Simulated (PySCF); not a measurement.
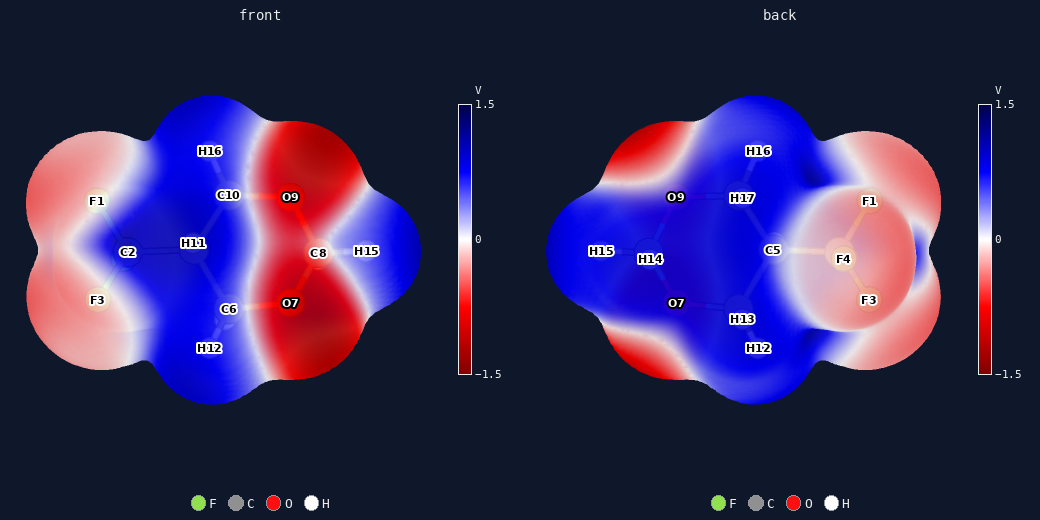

C$_{5}$H$_{7}$F$_{3}$O$_{2}$. The molecular electrostatic potential painted on the density surface at 0.002 e/bohr³, seen from the front and from behind; red is negative and blue positive.

Geometry: PBE0-D3(BJ)/def2-SVP.

The calculation used PySCF, PBE0/pcSseg-1, SCF density, gas phase, non-relativistic.

```xyz
17

F     2.6857    1.1045    0.1981
C     1.9744   -0.0161    0.3539
F     2.7099   -1.0297   -0.1141
F     1.8246   -0.2101    1.6720
C     0.6464    0.0729   -0.3526
C    -0.1577   -1.2230   -0.2339
O    -1.4114   -1.0629   -0.8408
C    -2.1159    0.0036   -0.2926
O    -1.4606    1.2183   -0.4625
C    -0.2103    1.2271    0.1715
H     0.8627    0.2538   -1.4173
H     0.3526   -2.0553   -0.7369
H    -0.2730   -1.4865    0.8376
H    -2.2908   -0.1803    0.7930
H    -3.0751    0.0706   -0.8218
H     0.2605    2.1981   -0.0334
H    -0.3288    1.1271    1.2700
```

> Where is the surface potential most negative and most positive?

The most negative region (about −1.2 V) lies over O7 and O9, the most positive (about +1.0 V) over the C and H atoms.

> What dipole moment does the calculation give?

Its dipole moment is 0.96 D.

The PBE0/pcSseg-1 NMR shielding run behind this (17 atoms in its input) took 35 s (wall time) on one thread of Arm Neoverse V2, with a peak memory of 1.3 GiB. The host was shared with other jobs, which can slow a run.
